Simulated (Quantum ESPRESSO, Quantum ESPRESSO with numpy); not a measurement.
# Band extrema and thermoelectric coefficients of KCuCl2 (invented, CuAu-ordered zincblende type), part 7 of 7

How do electrons and holes move in KCuCl2 (invented, CuAu-ordered zincblende type)? Find the band edges, their curvature and the transport coefficients against doping.

Quantum ESPRESSO 7.5; DFT PBEsol, scalar-relativistic, plane waves, GBRV ultrasoft pseudopotentials.

So far. Step 6 (Bands along a path): The path shows an indirect gap of 1.31 eV (valence top between M and Γ, conduction bottom at Γ). The least direct gap is 1.37 eV. Step 9 (Effective masses): The refined gap is 1.308 eV, 25 meV under the value on the ground-state mesh, which misses an extremum.

## Step 10: Boltzmann transport at constant relaxation time (continued)

Rigid bands, constant relaxation time; rows that the mesh does not resolve are left out; y agrees with x. Transport, by row, the first 40 of 48 rows:

```tsv
T (K)	doping (cm^-3, + holes)	mu - E_VBM (eV)	S x (uV/K)	S z (uV/K)	sigma/tau x (1/(Ω m s))	sigma/tau z (1/(Ω m s))	kappa_e/tau x (W/(m K s))	kappa_e/tau z (W/(m K s))	S² sigma/tau x (W/(m K² s))	S² sigma/tau z (W/(m K² s))	R_H, B along z (cm³/C)	Lorenz number (1e-8 V²/K²)	conductivity mass (m_e)	minority/majority carriers	mean S with tau ~ 1/DOS (uV/K)
300	-1.00e21	2.029	-14.8	-13.6	4.74e19	4.36e19	3.47e14	3.18e14	1.04e10	8.08e9	-0.00611	2.43	0.611	1.50e-34	-3.8
300	-3.00e20	1.664	-29.6	-31	1.72e19	1.60e19	1.24e14	1.15e14	1.51e10	1.53e10	-0.0207	2.4	0.503	6.50e-28	-14.8
300	-1.00e20	1.486	-58.5	-59.5	6.34e18	5.66e18	4.36e13	3.93e13	2.17e10	2.01e10	-0.0624	2.3	0.461	1.90e-24	-35.9
300	-3.00e19	1.384	-116	-115.8	2.01e18	1.79e18	1.26e13	1.13e13	2.70e10	2.40e10	-0.208	2.1	0.437	3.30e-22	-80.2
300	-1.00e19	1.332	-191.2	-190.4	6.84e17	6.12e17	4.01e12	3.59e12	2.50e10	2.22e10	-0.623	1.95	0.427	7.60e-21	-145.2
300	-3.00e18	1.291	-286.9	-286.1	2.07e17	1.86e17	1.17e12	1.05e12	1.70e10	1.52e10	-2.08	1.88	0.423	1.20e-19	-236.1
300	-1.00e18	1.26	-379.1	-378.3	6.91e16	6.20e16	3.86e11	3.46e11	9.94e9	8.88e9	-6.23	1.86	0.422	1.20e-18	-326.9
300	-1.00e17	1.2	-576.4	-575.6	6.92e15	6.21e15	3.84e10	3.44e10	2.30e9	2.06e9	-62.3	1.85	0.422	1.30e-16	-523.5
300	1.00e17	0.2531	1001	970.2	6.28e14	2.08e13	2.37e9	42800000	6.29e8	19600000	13	1.25	6.63	1.30e-16	1005
300	1.00e18	0.1936	802.5	771.8	6.28e15	2.08e14	2.37e10	4.28e8	4.04e9	1.24e8	1.3	1.25	6.63	1.30e-18	806.8
300	3.00e18	0.1652	707.8	677.1	1.88e16	6.24e14	7.10e10	1.28e9	9.43e9	2.86e8	0.431	1.25	6.63	1.40e-19	712.1
300	1.00e19	0.134	604.1	573.4	6.27e16	2.08e15	2.37e11	4.28e9	2.29e10	6.83e8	0.129	1.25	6.63	1.30e-20	608.4
300	3.00e19	0.1055	509.4	478.7	1.88e17	6.21e15	7.11e11	1.28e10	4.88e10	1.42e9	0.0421	1.25	6.64	1.40e-21	513.9
300	1.00e20	0.0739	405.8	374.8	6.23e17	2.05e16	2.38e12	4.26e10	1.03e11	2.88e9	0.0119	1.26	6.67	1.20e-22	410.6
300	3.00e20	0.0443	311.3	279.8	1.84e18	6.00e16	7.19e12	1.27e11	1.79e11	4.70e9	0.00321	1.29	6.77	1.30e-23	317.2
300	1.00e21	0.0089	208.7	174.3	5.87e18	1.83e17	2.47e13	4.08e11	2.56e11	5.56e9	1.48e-4	1.39	7.1	1.00e-24	217.8
600	-1.00e21	2.024	-29.4	-27.8	4.72e19	4.34e19	6.80e14	6.28e14	4.08e10	3.34e10	-0.00611	2.4	0.614	3.80e-17	-8.5
600	-3.00e20	1.657	-58.7	-60.5	1.70e19	1.58e19	2.34e14	2.16e14	5.86e10	5.78e10	-0.0207	2.28	0.509	1.50e-13	-31.5
600	-1.00e20	1.473	-109.1	-111.3	6.20e18	5.59e18	7.83e13	7.16e13	7.39e10	6.93e10	-0.0625	2.11	0.47	1.60e-11	-72.8
600	-3.00e19	1.356	-189.5	-190.7	1.94e18	1.74e18	2.26e13	2.07e13	6.97e10	6.32e10	-0.208	1.96	0.451	5.10e-10	-144.3
600	-1.00e19	1.282	-276.1	-276.8	6.57e17	5.88e17	7.39e12	6.74e12	5.01e10	4.50e10	-0.625	1.89	0.445	6.40e-9	-226.3
600	-3.00e18	1.214	-376.8	-377.4	1.98e17	1.77e17	2.20e12	2.00e12	2.81e10	2.53e10	-2.08	1.86	0.442	8.00e-8	-325.1
600	-1.00e18	1.155	-470.6	-471.2	6.61e16	5.92e16	7.30e11	6.65e11	1.46e10	1.31e10	-6.25	1.85	0.442	7.50e-7	-418.3
600	-1.00e17	1.035	-668.6	-669.2	6.62e15	5.92e15	7.30e10	6.64e10	2.96e9	2.65e9	-62.5	1.85	0.441	7.60e-5	-616
600	1.00e17	0.545	1065	920.6	5.24e14	1.26e13	6.56e9	1.69e9	5.95e8	10600000	-11.7	2.33	7.97	7.60e-5	719.1
600	1.00e18	0.4259	869.1	810.9	5.24e15	1.21e14	4.61e10	7.44e8	3.95e9	79600000	-1.1	1.46	7.98	7.60e-7	885.1
600	3.00e18	0.3691	774.4	717.1	1.57e16	3.63e14	1.38e11	1.78e9	9.42e9	1.87e8	-0.367	1.45	7.98	8.50e-8	794.2
600	1.00e19	0.3068	670.7	613.4	5.24e16	1.21e15	4.59e11	5.77e9	2.35e10	4.55e8	-0.11	1.45	7.98	7.60e-9	690.9
600	3.00e19	0.2499	576.1	518.7	1.57e17	3.62e15	1.38e12	1.73e10	5.21e10	9.74e8	-0.0371	1.46	7.99	8.40e-10	596.3
600	1.00e20	0.1872	472.4	414.8	5.22e17	1.20e16	4.60e12	5.77e10	1.17e11	2.06e9	-0.0114	1.46	8	7.50e-11	492.7
600	3.00e20	0.1291	378	319.6	1.56e18	3.53e16	1.39e13	1.75e11	2.23e11	3.61e9	-0.00408	1.48	8.04	8.10e-12	398.5
600	1.00e21	0.0621	275.3	214.2	5.12e18	1.10e17	4.71e13	5.99e11	3.88e11	5.07e9	-0.00149	1.53	8.17	6.70e-13	296.4
900	-1.00e21	2.016	-43.9	-42.4	4.68e19	4.30e19	9.87e14	9.14e14	9.02e10	7.75e10	-0.00612	2.35	0.619	2.90e-11	-14.1
900	-3.00e20	1.645	-85.9	-87.4	1.67e19	1.55e19	3.28e14	3.01e14	1.23e11	1.19e11	-0.0208	2.17	0.517	1.10e-8	-49
900	-1.00e20	1.45	-149.4	-151.9	6.03e18	5.48e18	1.08e14	9.95e13	1.35e11	1.27e11	-0.0625	2	0.482	4.20e-7	-105.3
900	-3.00e19	1.312	-238.8	-241	1.87e18	1.69e18	3.18e13	2.92e13	1.07e11	9.82e10	-0.209	1.9	0.466	8.30e-6	-189.2
900	-1.00e19	1.213	-328.8	-330.8	6.32e17	5.69e17	1.05e13	9.64e12	6.83e10	6.23e10	-0.626	1.86	0.461	8.90e-5	-276.9
900	-3.00e18	1.115	-430.7	-432.7	1.90e17	1.72e17	3.19e12	2.88e12	3.53e10	3.21e10	-2.08	1.86	0.46	0.0011	-377.9
900	-1.00e18	1.029	-522.9	-526.1	6.41e16	5.77e16	1.20e12	9.71e11	1.75e10	1.60e10	-6.19	2.01	0.459	0.0095	-471.1
900	-1.00e17	0.8861	-629.2	-683.2	1.05e16	9.20e15	1.07e12	1.69e11	4.16e9	4.29e9	-36.7	8.46	-	0.38	-628.7
```

Mean of the diagonal. Seebeck coefficient against p-type doping:

```tsv
p-type doping (cm^-3)	300 K (μV/K)	600 K (μV/K)	900 K (μV/K)
1.0e17	991	1017	-553
1.0e18	792	850	244
3.0e18	698	755	532
1.0e19	594	652	651
3.0e19	499	557	589
1.0e20	395	453	489
3.0e20	301	358	395
1.0e21	197	255	291
```

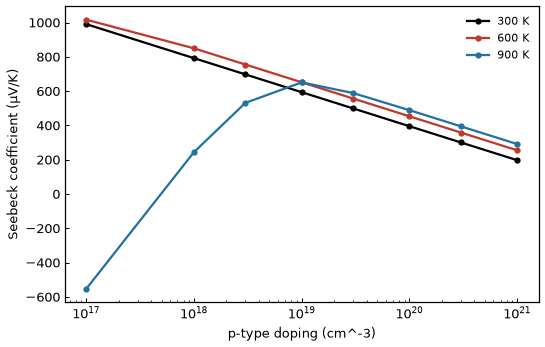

Seebeck coefficient, plotted against p-type doping.

The density of states has structure finer than the step of the table below, so its rows give means over 0.2 eV, whole bins alone (the curve runs from -1.5 to 2.8 eV). Peaks (eV: height): -1.12: 22.7, -1.00: 18.0, -0.92: 21.3, -0.76: 9.49, -0.56: 13.1, -0.04: 10.1.

The density of states by energy, zero at the valence-band maximum; means over each step:

```tsv
energy (eV)	density of states (states/eV/cell)
-1.4	0
-1.2	4.17
-1.0	16.0
-0.8	6.46
-0.6	7.27
-0.4	5.89
-0.2	5.89
0.0	4.33
0.2	0
0.4	0
0.6	0
0.8	0
1.0	0
1.2	0
1.4	0.0590
1.6	0.128
1.8	0.193
2.0	0.261
2.2	0.342
2.4	0.431
2.6	0.552
```

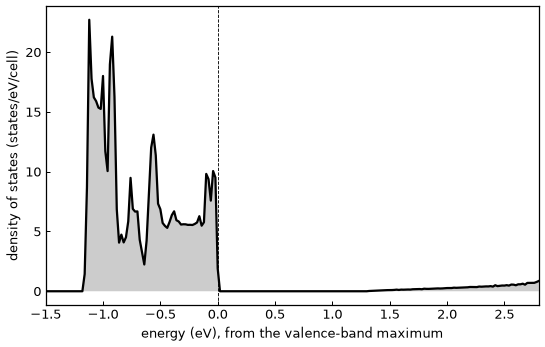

Density of states, plotted against energy.

Settings: bands on 14×14×10 points, 1390 star functions (5 a point), sums on 81×81×55; no shift of the gap.

The thermal density-of-states mass of electrons, 0.41 mₑ, agrees with 0.41 mₑ from the curvature and the valley count.

## Step 11: Outcome

* gap: 1.308 eV, indirect
* valence-band maximum: Γ–M at 0.20
* conduction-band minimum: Γ
* electron masses (mₑ): 0.39, 0.39, 0.439
* hole masses (mₑ): 2, 2.98, 13.6
* hole valleys: 4
* Seebeck coefficient at 300 K, n-type 1e19 cm⁻³ (x, y, z): -191, -191, -190 µV/K
* Seebeck coefficient at 300 K, p-type 1e19 cm⁻³ (x, y, z): 604, 604, 573 µV/K

What this shows: KCuCl2 (invented, CuAu-ordered zincblende type) has an indirect gap of 1.31 eV at this level, from Γ–M at 0.20 to Γ, with conductivity masses of 0.41 mₑ (from the curvature) for electrons and 3.3 mₑ for holes. The conduction valley is nearly isotropic. At 1e20 cm⁻³ and 300 K the power factor over τ is larger for holes, by a factor of 3.3; equal relaxation times are assumed, which favours heavy bands. At low doping and high temperature, carriers excited across this gap cut the Seebeck coefficient and raise the Lorenz number. Between 1e17 and 1e18 cm⁻³ the Seebeck coefficient of holes falls by 198 µV/K, the (k/e) ln 10 = 198 µV/K a decade of a non-degenerate gas. At 300 K and 1e18 cm⁻³ the holes give a Lorenz number of 1.25e-8 V²/K², against 1.86e-8 for one parabolic band: bands that are flat along one direction or narrow against kT pull it down (1.49e-8 in two dimensions). Holes this heavy tend to trap themselves as small polarons, for which band transport fails. Semilocal functionals usually give gaps that are too small, and light masses that are too light along with them. The structure was built on a prototype and is not known to exist; its stability against other structures was not tested. A valley off the symmetry points is so flat that its masses mean little at room temperature.

Wall times in the study that this comes from, which may hold more runs than are used here (Quantum ESPRESSO's pw.x, PBEsol, KCuCl2, 4 atoms, cutoff 45 Ry), all on 4 MPI ranks of Arm Neoverse V2, shared host:

| run | k-mesh | dense mesh | runs | wall time |
| --- | --- | --- | --- | --- |
| SCF | 4×4×4 | – | 1 | 16 s |
| cell relaxation | 6×6×4 | – | 1 | 8.8 min |
| SCF | 6×6×4 | – | 1 | 29 s |
| states at fixed density | 14×14×10 | 14×14×10 | 1 | 2.5 min |
| bands at fixed density | – | – | 4 | 27 s to 1.7 min each |

Each time is that of one step. Some steps read the files of earlier runs, which need not all be listed here.

[Launcher and loader lines and one remark on files are left out of these logs.]

[Logs are printed without paths, hosts, clocks, repeated set-up lines and the standing remarks that a program may print on its own settings, such as how far it seeks lower states.]

[Hosts, paths, dates, database ids (printed as entryN), source tags and the programs' standing remarks are cut or masked in the printed files.]
